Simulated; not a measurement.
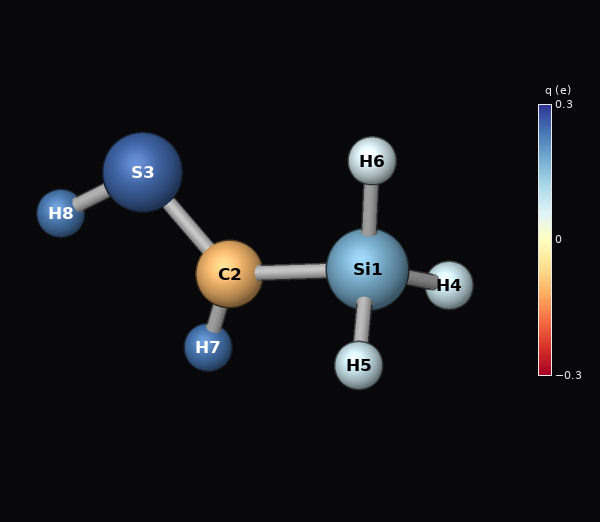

Atoms are coloured by their Mulliken charges. The species has charge +1 and is a spin singlet. The computed structure is the end point of a PBE0-D4/def2-TZVP optimisation. No frequency run is at hand to confirm it as a minimum. Level of theory: RKS PBE0-D4/def2-TZVP.

Give the Mulliken charges atom by atom.

| atom | value (e) |
| --- | --- |
| Si1 | 0.17 |
| C2 | −0.10 |
| S3 | 0.25 |
| H4 | 0.08 |
| H5 | 0.08 |
| H6 | 0.06 |
| H7 | 0.23 |
| H8 | 0.23 |

Mulliken values depend strongly on the basis set and can even reverse the polarity of a bond.

Cost: the PBE0-D4/def2-TZVP run behind this (8 atoms in its input) took 16 s of wall time on 2 threads of Arm Neoverse V2. The host was shared with other jobs. The program was a development build.
